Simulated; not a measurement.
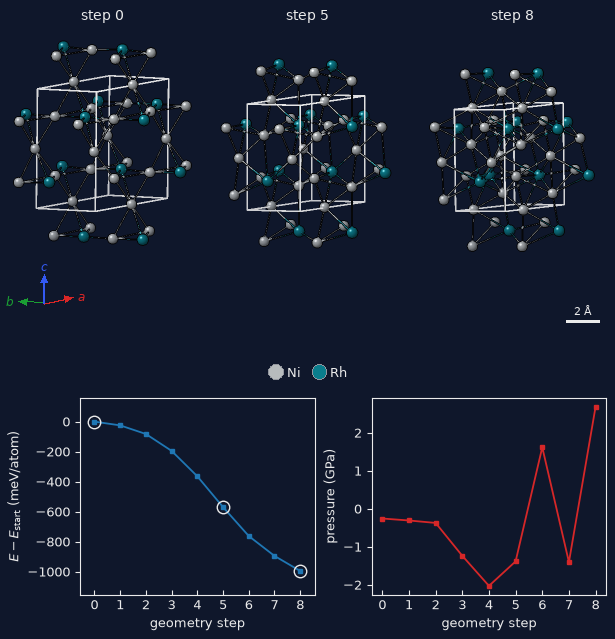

Frames of a relaxation of solid Ni3Rh (a generated structure, set up in P1) (coarse preliminary run), marked on the history of the run. Style: ball-and-stick. Shown: the cell of the calculation, from a free direction.

These are results of an electronic-structure code, DFT PBE, scalar-relativistic, plane waves, PAW, not measurements.

Input file:
```yaml
crystal:
  lattice:
    - [-2.4417356875, 4.1825966862, -0.0181797722]
    - [2.3412810642, -1.4348561958, -3.8784757357]
    - [-7.2704779561, -4.1509988218, -0.2029574446]
  atoms:
    - { symbol: Ni, position: [0.7503199557, -0.0022590188, 0.7541411992], spin: 0.87 }
    - { symbol: Ni, position: [0.2438431427, -0.0164726481, 0.2482677282], spin: 0.87 }
    - { symbol: Ni, position: [-0.0238232002, 0.0022717792, 0.5012441928], spin: 0.87 }
    - { symbol: Ni, position: [0.5079709727, 0.0078299313, 1.0038793151], spin: 0.87 }
    - { symbol: Ni, position: [0.2268950941, -0.0228550038, 0.7465001178], spin: 0.87 }
    - { symbol: Ni, position: [0.7454391531, -0.0075874287, 0.2447457108], spin: 0.87 }
    - { symbol: Rh, position: [0.2600694772, 0.5084172095, 0.7475572216], spin: 1.06 }
    - { symbol: Rh, position: [0.7892854046, 0.5306551795, 0.2536645147], spin: 1.06 }
basis:
  ecutwfc: 420
kpoints:
  mp_grid: { grid: [6, 6, 4] }
hamiltonian:
  xc: pbe
scf:
  occupations: { method: gaussian, width: 0.2 }
  lower_state_search: "off"
output:
  forces: true
  stress: true
  eigenvalues: true
  populations: true
magnetization:
  spin_polarized: true
relax:
  adjacent_minimum: "off"
  f_tol: 0.025
  max_steps: 60
  cell: { stress_tol: 0.25 }
```

Command:
```bash
dft run input.yaml --threads 4 --pin off --max-ram 8192MiB --backend cpu --events-out ev --progress --plain --runs-dir out
```

Question: Describe the path.

Answer: The run was cut off at its time limit before the relaxation converged, so the last structure is only a point on the way. Over 8 geometry steps the energy falls by 995 meV per atom. The largest force component goes from 2.4 to 1.1 eV/Å. Pressure: −0.25 GPa at the start and 2.69 GPa at the end. The largest move relative to the cell is that of Ni6, 0.96 Å roughly along [−2 −3 −1]. Largest moves by element: Ni 0.96 Å, Rh 0.94 Å. The drawn cell changes as follows: a 4.843 → 3.949 Å (−18.5 %), b 4.752 → 4.224 Å (−11.1 %), c 8.374 → 7.592 Å (−9.3 %), α 105.0° → 111.2°, β 89.4° → 96.4°, γ 120.4° → 116.7°; the volume changes by −37.3 %. Near-neighbour distances that change, for instance: Ni1–Ni6 5.454 → 2.727 Å, Ni4–Rh7 5.465 → 2.830 Å, Ni3–Rh8 5.211 → 2.843 Å, Ni1–Rh7 4.175 → 2.346 Å. New bonds form: Ni1–Rh7 (4.18 → 2.35 Å), Ni2–Rh8 (4.16 → 2.35 Å), Ni3–Ni5 (4.07 → 2.39 Å), Ni3–Rh8 (4.06 → 2.68 Å). Bond angles that change, for instance: Ni3–Rh7–Ni4 175.8° → 97.0°, Rh7–Ni4–Rh8 176.3° → 98.3°, Ni1–Ni5–Ni1 175.8° → 99.9°. The space group stays P1 (No. 1). From step 0 to 5: Ni6 moves most (0.72 Å), volume −23.4 %, energy −569 meV per atom. From step 5 to 8: Rh8 moves most (0.44 Å), volume −18.2 %, energy −425 meV per atom.

```csv
step,"E − E(0), meV/atom","largest force component, eV/Å","pressure, GPa","volume, Å³/atom"
0,0.00,2.3592,-0.25,19.862
1,-24.87,1.1491,-0.31,19.661
2,-82.31,0.6335,-0.37,18.991
3,-194.77,1.0943,-1.24,18.089
4,-364.17,1.4274,-2.03,16.783
5,-569.42,1.7038,-1.38,15.218
6,-762.08,1.7749,1.62,13.790
7,-894.56,0.9345,-1.40,13.324
8,-994.69,1.1336,2.69,12.455
```

Timing: the PBE cell relaxation behind this (8 atoms in its input) was stopped at its time limit after 9.7 min of wall time on 4 threads of Intel Xeon 6975P-C (Granite Rapids), with a peak memory of 1.7 GiB. The host was shared with other jobs. The program was a development build.
